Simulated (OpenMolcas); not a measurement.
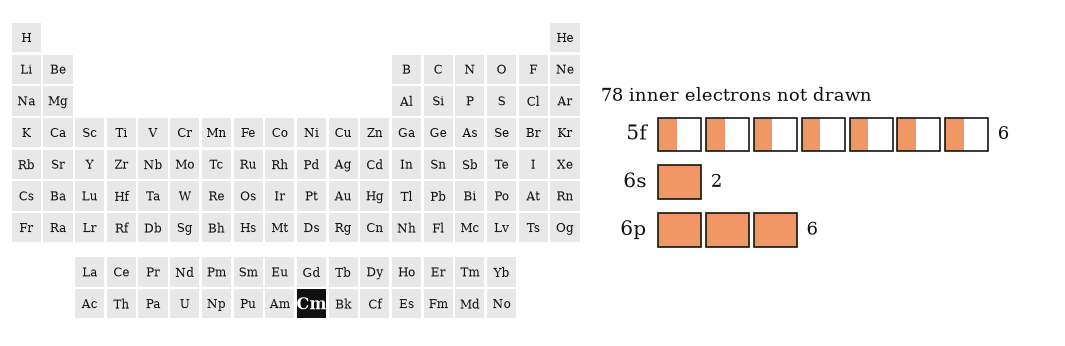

Left, the place of curium in the periodic table; right, the outer shells of the leading configuration of the lowest level: a box for each of the 2l + 1 orbitals, shaded by the share of the shell that is filled, with the electron count at the right.

# Multiconfigurational calculation for Cm⁴⁺ complex (part 1 of 2)

Cm⁴⁺ with 6 ligands (F; octahedron, 2.16 Å), neutralised by 6 outer point charges of +0.33 e, whose field is part of the energies. Computed at this level: state-averaged CASSCF, active space 6 electrons in the shell 5f, basis ANO-RCC-VTZP on the metal and ANO-RCC-VDZP on the ligands, DKH2 scalar Hamiltonian, spin-orbit coupling by RASSI with atomic mean-field integrals (OpenMolcas).

## The input
```
&GATEWAY
Coord
7

Cm 0.0 0.0 0.0
F 2.160000 0.000000 0.000000
F 0.000000 2.160000 0.000000
F -2.160000 0.000000 0.000000
F 0.000000 -2.160000 0.000000
F 0.000000 0.000000 2.160000
F 0.000000 0.000000 -2.160000
Basis=Cm.ANO-RCC-VTZP,F.ANO-RCC-VDZP
Group=XYZ
NoMove
AngMom=0.0 0.0 0.0
AMFI
RICD
XField
3 Angstrom 0
4.560000 0.000000 0.000000 0.333333
0.000000 4.560000 0.000000 0.333333
0.000000 0.000000 4.560000 0.333333
&SEWARD
&RASSCF
FileOrb=start.orb
Symmetry=1
Spin=7
nActEl=6 0 0
Inactive=36 37
Ras2=0 7
CIRoot=7 7 1
SDav=7
CIMx=300
Iter=150 100
PrWF=0.3
OrbListing=Nothing
MaxOrb=0
LevShft=1.0
>>> COPY $Project.JobIph JOB001
&RASSCF
FileOrb=start.orb
Symmetry=1
Spin=5
nActEl=6 0 0
Inactive=36 37
Ras2=0 7
CIRoot=140 140 1
SDav=140
CIMx=300
Iter=150 100
PrWF=0.3
OrbListing=Nothing
MaxOrb=0
CIOnly
LevShft=1.0
>>> COPY $Project.JobIph JOB002
&RASSCF
FileOrb=start.orb
Symmetry=1
Spin=3
nActEl=6 0 0
Inactive=36 37
Ras2=0 7
CIRoot=162 162 1
SDav=588
CIMx=300
Iter=150 100
PrWF=0.3
OrbListing=Nothing
MaxOrb=0
CIOnly
LevShft=1.0
>>> COPY $Project.JobIph JOB003
&RASSCF
FileOrb=start.orb
Symmetry=1
Spin=1
nActEl=6 0 0
Inactive=36 37
Ras2=0 7
CIRoot=162 162 1
SDav=490
CIMx=300
Iter=150 100
PrWF=0.3
OrbListing=Nothing
MaxOrb=0
CIOnly
LevShft=1.0
>>> COPY $Project.JobIph JOB004
&RASSI
NrOfJobIphs=3 7 88 73
1 2 3 4 5 6 7
1 2 3 4 5 6 7 8 9 10 11 12 13 14 15 16 17 18 19 20 21 22 23 24 25 26 27
28 29 30 31 32 33 34 35 36 37 38 39 40 41 42 43 44 45 46 47 48 49 50 51
52 53 54 55 56 57 58 59 60 61 62 63 64 65 66 67 68 69 70 71 72 73 74 75
76 77 78 79 80 81 82 83 84 85 86 87 88
1 2 3 4 5 6 7 8 9 10 11 12 13 14 15 16 17 18 19 20 21 22 23 24 25 26 27
28 29 30 31 32 33 34 35 36 37 38 39 40 41 42 43 44 45 46 47 48 49 50 51
52 53 54 55 56 57 58 59 60 61 62 63 64 65 66 67 68 69 70 71 72 73
IphNames
JOB001
JOB002
JOB003
EJob
SpinOrbit
DIPRint=1.0
SOCoupling=1000.0
Subsets=2
Property=9
'ANGMOM' 1 'ANGMOM' 2 'ANGMOM' 3 'MLTPL  1' 1 'MLTPL  1' 2 'MLTPL  1' 3
'AMFI' 1 'AMFI' 2 'AMFI' 3
SOProperty=3
'ANGMOM' 1 'ANGMOM' 2 'ANGMOM' 3
```

The file start.orb holds starting orbitals from an earlier step. A driver script formed the levels outside the program, from RASSI's spin-orbit matrix and the active-space energies, averaged over the components of each term or state.

Command:
```bash
OMP_NUM_THREADS=1 MOLCAS_MEM=2457 MOLCAS_PROJECT=a pymolcas a.inp > a.log  # once for each step of the input, in one work folder
```

## Log (extracts)
```
--- SEWARD ---
Basis set label: CM.ANO-RCC...9S8P6D4F2G1H.

      Electronic valence basis set:
      ------------------
      Associated Effective Charge  96.000000 au
      Associated Actual Charge     96.000000 au
      Nuclear Model: Point charge

      Shell  nPrim  nBasis  Cartesian Spherical Contaminant
         s      26       9        X
         p      23       8        X
         d      17       6                 X
         f      13       4                 X
         g       5       2                 X
         h       3       1                 X
                  Relativistic Douglas-Kroll-Hess integrals:
                    - DKH order of Hamiltonian: 2
                    - DKH order of Properties : 0
                  Atomic mean-field integrals
--- RASSCF ---
Wave function specifications:
      -----------------------------

      Number of closed shell electrons         146
      Number of electrons in active shells       6
      Max number of holes in RAS1 space          0
      Max nr of electrons in RAS3 space          0
      Number of inactive orbitals               73
      Number of active orbitals                  7
      Number of secondary orbitals             124
      Spin quantum number                      3.0
      State symmetry                             1
Orbital specifications:
      -----------------------

      Symmetry species                           1   2
                                                ag  au
      Frozen orbitals                            0   0
      Inactive orbitals                         36  37
      Active orbitals                            0   7
      RAS1 orbitals                              0   0
      RAS2 orbitals                              0   7
      RAS3 orbitals                              0   0
      Secondary orbitals                        63  61
      Deleted orbitals                           0   0
      Number of basis functions                 99 105
      Number of CSFs                             7
      Number of root(s) required                 7
      Iter CI   SX   CI       RASSCF       Energy    max ROT     max BLB   max BLB  Level Ln srch  Step   QN
          iter iter root      energy       change     param      element    value   shift minimum  type update
 Nr of preliminary CI iterations:   1
      Total energies have been shifted. Add               -31000.00 au
        1   1   11    0  -788.26798553    0.00E+00  -5.95E-02   21  60 1  3.40E-01*  1.24   0.00    SX    NO
        2   1   12    0  -789.21159608   -9.44E-01* -5.06E-02   36  48 1  1.91E-01*  0.81   0.00    SX    NO
        3   1   12    0  -789.37322436   -1.62E-01* -2.41E-02   36  48 1  8.24E-02*  0.69   0.00    SX    NO
        4   1   12    0  -789.40105007   -2.78E-02* -1.13E-02   36  48 1  3.76E-02*  0.64   0.00    SX    NO
        5   1   11    0  -789.40705817   -6.01E-03*  8.17E-03   36  48 1  1.73E-02*  0.63   1.77    LS   YES
        6   1   11    0  -789.40846547   -1.41E-03*  2.97E-03   18  63 1 -1.20E-02*  0.63   1.06    QN   YES
        7   1   10    0  -789.40880628   -3.41E-04*  9.49E-04   15  72 1  3.73E-03*  0.62   0.88    QN   YES
        8   1    9    0  -789.40887698   -7.07E-05* -6.56E-04   22  41 2  7.74E-04*  0.62   1.28    QN   YES
        9   1    8    0  -789.40888603   -9.05E-06* -2.23E-04   36  48 1 -2.49E-04*  0.62   1.15    QN   YES
       10   1    8    0  -789.40888694   -9.03E-07* -9.45E-05   22  65 2  1.25E-04*  0.62   1.35    QN   YES
       11   1    7    0  -789.40888712   -1.81E-07* -1.86E-05   36  63 1 -2.99E-05   0.62   1.17    QN   YES
       12   1    6    0  -789.40888714   -1.81E-08* -7.45E-06   37  65 2 -1.22E-05   0.62   1.25    QN   YES
       13   1    5    0  -789.40888714   -2.83E-09   2.99E-06   37  65 2 -5.68E-06   0.62   1.17    QN   YES
      Convergence after 13 iterations
       14   1    5    0  -789.40888714   -4.37E-10   2.99E-06   25  63 2 -2.11E-06   0.62   1.17    QN   YES
      Natural orbitals and occupation numbers for root  1
      sym 2:  -0.000000   1.000000   1.000000   1.000000   1.000000   1.000000   1.000000
      Natural orbitals and occupation numbers for root  2
      sym 2:  -0.000000   1.000000   1.000000   1.000000   1.000000   1.000000   1.000000
      Natural orbitals and occupation numbers for root  3
      sym 2:   1.000000   1.000000   1.000000   1.000000   0.000000   1.000000   1.000000
::    RASSCF root number  1 Total energy: -31789.41677952
::    RASSCF root number  2 Total energy: -31789.41677952
::    RASSCF root number  3 Total energy: -31789.41677952
::    RASSCF root number  4 Total energy: -31789.40407217
::    RASSCF root number  5 Total energy: -31789.40407217
::    RASSCF root number  6 Total energy: -31789.40407217
::    RASSCF root number  7 Total energy: -31789.39965492
--- RASSCF ---
Wave function specifications:
      -----------------------------

      Number of closed shell electrons         146
      Number of electrons in active shells       6
      Max number of holes in RAS1 space          0
      Max nr of electrons in RAS3 space          0
      Number of inactive orbitals               73
      Number of active orbitals                  7
      Number of secondary orbitals             124
      Spin quantum number                      2.0
      State symmetry                             1
Orbital specifications:
      -----------------------

      Symmetry species                           1   2
                                                ag  au
      Frozen orbitals                            0   0
      Inactive orbitals                         36  37
      Active orbitals                            0   7
      RAS1 orbitals                              0   0
      RAS2 orbitals                              0   7
      RAS3 orbitals                              0   0
      Secondary orbitals                        63  61
      Deleted orbitals                           0   0
      Number of basis functions                 99 105
      Number of CSFs                           140
      Number of root(s) required               140
      Iter CI   SX   CI       RASSCF       Energy    max ROT     max BLB   max BLB  Level Ln srch  Step   QN
          iter iter root      energy       change     param      element    value   shift minimum  type update
 Nr of preliminary CI iterations:   1
        1   1    0    0-31789.23609853    0.00E+00   0.00E+00   39  46 2 -1.29E-02*  0.00   0.00    SX    NO
      Natural orbitals and occupation numbers for root  1
      sym 2:   0.638798   0.878572   1.083840   0.708148   0.646411   0.962539   1.081693
      Natural orbitals and occupation numbers for root  2
      sym 2:   0.646313   0.632598   1.081742   0.888260   0.705791   1.075474   0.969821
      Natural orbitals and occupation numbers for root  3
      sym 2:   0.704791   0.888277   0.969400   0.633711   0.646197   1.080854   1.076770
::    RASSCF root number  1 Total energy: -31789.32531243
::    RASSCF root number  2 Total energy: -31789.32531243
::    RASSCF root number  3 Total energy: -31789.32531243
::    RASSCF root number  4 Total energy: -31789.32180747
::    RASSCF root number  5 Total energy: -31789.32180747
::    RASSCF root number  6 Total energy: -31789.31948550
::    RASSCF root number  7 Total energy: -31789.31948550
::    RASSCF root number  8 Total energy: -31789.31948550
::    RASSCF root number  9 Total energy: -31789.31646955
::    RASSCF root number 10 Total energy: -31789.31646955
::    RASSCF root number 11 Total energy: -31789.31631631
::    RASSCF root number 12 Total energy: -31789.31631631
::    RASSCF root number 13 Total energy: -31789.31631631
::    RASSCF root number 14 Total energy: -31789.31191812
::    RASSCF root number 15 Total energy: -31789.31191812
::    RASSCF root number 16 Total energy: -31789.31191812
::    RASSCF root number 17 Total energy: -31789.30828381
::    RASSCF root number 18 Total energy: -31789.30828381
::    RASSCF root number 19 Total energy: -31789.30828381
::    RASSCF root number 20 Total energy: -31789.30827529
::    RASSCF root number 21 Total energy: -31789.30786037
::    RASSCF root number 22 Total energy: -31789.30786037
::    RASSCF root number 23 Total energy: -31789.30100633
::    RASSCF root number 24 Total energy: -31789.30100633
::    RASSCF root number 25 Total energy: -31789.30100633
::    RASSCF root number 26 Total energy: -31789.30088985
::    RASSCF root number 27 Total energy: -31789.30088985
::    RASSCF root number 28 Total energy: -31789.30046835
::    RASSCF root number 29 Total energy: -31789.29840169
::    RASSCF root number 30 Total energy: -31789.29840169
--- RASSCF ---
Wave function specifications:
      -----------------------------

      Number of closed shell electrons         146
      Number of electrons in active shells       6
      Max number of holes in RAS1 space          0
      Max nr of electrons in RAS3 space          0
      Number of inactive orbitals               73
      Number of active orbitals                  7
      Number of secondary orbitals             124
      Spin quantum number                      1.0
      State symmetry                             1
Orbital specifications:
      -----------------------

      Symmetry species                           1   2
                                                ag  au
      Frozen orbitals                            0   0
      Inactive orbitals                         36  37
      Active orbitals                            0   7
      RAS1 orbitals                              0   0
      RAS2 orbitals                              0   7
      RAS3 orbitals                              0   0
      Secondary orbitals                        63  61
      Deleted orbitals                           0   0
      Number of basis functions                 99 105
      Number of CSFs                           588
      Number of root(s) required               162
      Iter CI   SX   CI       RASSCF       Energy    max ROT     max BLB   max BLB  Level Ln srch  Step   QN
          iter iter root      energy       change     param      element    value   shift minimum  type update
 Nr of preliminary CI iterations:   1
        1   1    0    0-31789.22942864    0.00E+00   0.00E+00   39  46 2 -1.85E-02*  0.00   0.00    SX    NO
      Natural orbitals and occupation numbers for root  1
      sym 2:   0.455520   0.500905   1.491845   0.231155   0.456327   1.372066   1.492183
      Natural orbitals and occupation numbers for root  2
      sym 2:   0.548006   0.408608   1.523941   1.491800   0.234081   0.453378   1.340186
      Natural orbitals and occupation numbers for root  3
      sym 2:   0.234059   0.547774   1.491703   0.408806   0.453433   1.340389   1.523835
::    RASSCF root number  1 Total energy: -31789.25466298
::    RASSCF root number  2 Total energy: -31789.25466298
::    RASSCF root number  3 Total energy: -31789.25466298
::    RASSCF root number  4 Total energy: -31789.25275920
::    RASSCF root number  5 Total energy: -31789.25275920
::    RASSCF root number  6 Total energy: -31789.25248343
::    RASSCF root number  7 Total energy: -31789.25248343
::    RASSCF root number  8 Total energy: -31789.25248343
::    RASSCF root number  9 Total energy: -31789.25105338
::    RASSCF root number 10 Total energy: -31789.25105338
::    RASSCF root number 11 Total energy: -31789.25105338
::    RASSCF root number 12 Total energy: -31789.25093000
::    RASSCF root number 13 Total energy: -31789.25023068
::    RASSCF root number 14 Total energy: -31789.25023068
::    RASSCF root number 15 Total energy: -31789.25023068
::    RASSCF root number 16 Total energy: -31789.25014494
::    RASSCF root number 17 Total energy: -31789.25014494
::    RASSCF root number 18 Total energy: -31789.25014494
::    RASSCF root number 19 Total energy: -31789.24928300
::    RASSCF root number 20 Total energy: -31789.24928300
::    RASSCF root number 21 Total energy: -31789.24928300
::    RASSCF root number 22 Total energy: -31789.24766981
::    RASSCF root number 23 Total energy: -31789.24766981
::    RASSCF root number 24 Total energy: -31789.24753718
::    RASSCF root number 25 Total energy: -31789.24738925
::    RASSCF root number 26 Total energy: -31789.24738925
::    RASSCF root number 27 Total energy: -31789.24738925
::    RASSCF root number 28 Total energy: -31789.24610363
::    RASSCF root number 29 Total energy: -31789.24589861
::    RASSCF root number 30 Total energy: -31789.24589861
--- RASSCF ---
Wave function specifications:
      -----------------------------

      Number of closed shell electrons         146
      Number of electrons in active shells       6
      Max number of holes in RAS1 space          0
      Max nr of electrons in RAS3 space          0
      Number of inactive orbitals               73
      Number of active orbitals                  7
      Number of secondary orbitals             124
      Spin quantum number                      0.0
      State symmetry                             1
Orbital specifications:
      -----------------------

      Symmetry species                           1   2
                                                ag  au
      Frozen orbitals                            0   0
      Inactive orbitals                         36  37
      Active orbitals                            0   7
      RAS1 orbitals                              0   0
      RAS2 orbitals                              0   7
      RAS3 orbitals                              0   0
      Secondary orbitals                        63  61
      Deleted orbitals                           0   0
      Number of basis functions                 99 105
      Number of CSFs                           490
      Number of root(s) required               162
      Iter CI   SX   CI       RASSCF       Energy    max ROT     max BLB   max BLB  Level Ln srch  Step   QN
          iter iter root      energy       change     param      element    value   shift minimum  type update
 Nr of preliminary CI iterations:   1
        1   1    0    0-31789.18770699    0.00E+00   0.00E+00   39  46 2 -2.10E-02*  0.00   0.00    SX    NO
      Natural orbitals and occupation numbers for root  1
      sym 2:   0.247979   0.278398   1.659222   0.247979   0.247979   1.659222   1.659222
      Natural orbitals and occupation numbers for root  2
      sym 2:   0.054123   0.581747   1.472267   0.509035   0.508988   1.401624   1.472217
      Natural orbitals and occupation numbers for root  3
      sym 2:   0.054323   0.583928   1.472226   0.506807   0.508827   1.399409   1.474480
::    RASSCF root number  1 Total energy: -31789.22584635
::    RASSCF root number  2 Total energy: -31789.22399395
::    RASSCF root number  3 Total energy: -31789.22399395
::    RASSCF root number  4 Total energy: -31789.22399395
::    RASSCF root number  5 Total energy: -31789.22229781
::    RASSCF root number  6 Total energy: -31789.22229781
::    RASSCF root number  7 Total energy: -31789.21888113
::    RASSCF root number  8 Total energy: -31789.21888113
::    RASSCF root number  9 Total energy: -31789.21888113
::    RASSCF root number 10 Total energy: -31789.21845983
::    RASSCF root number 11 Total energy: -31789.21701049
::    RASSCF root number 12 Total energy: -31789.21678990
::    RASSCF root number 13 Total energy: -31789.21678989
::    RASSCF root number 14 Total energy: -31789.21678989
::    RASSCF root number 15 Total energy: -31789.21445191
::    RASSCF root number 16 Total energy: -31789.21445191
::    RASSCF root number 17 Total energy: -31789.21445191
::    RASSCF root number 18 Total energy: -31789.21376740
::    RASSCF root number 19 Total energy: -31789.21376740
::    RASSCF root number 20 Total energy: -31789.21376740
::    RASSCF root number 21 Total energy: -31789.21364043
::    RASSCF root number 22 Total energy: -31789.21364043
::    RASSCF root number 23 Total energy: -31789.21364043
::    RASSCF root number 24 Total energy: -31789.21223939
::    RASSCF root number 25 Total energy: -31789.21193567
::    RASSCF root number 26 Total energy: -31789.21193567
::    RASSCF root number 27 Total energy: -31789.21068919
::    RASSCF root number 28 Total energy: -31789.21046250
::    RASSCF root number 29 Total energy: -31789.21046250
::    RASSCF root number 30 Total energy: -31789.21046250
```

(Continued in part 2.) Outcome of the run: converged.

Run time: the OpenMolcas run behind this (7 atoms in its input) took 2.6 min of wall time on one thread of Arm Neoverse V2. The host was shared, so the time is rough.
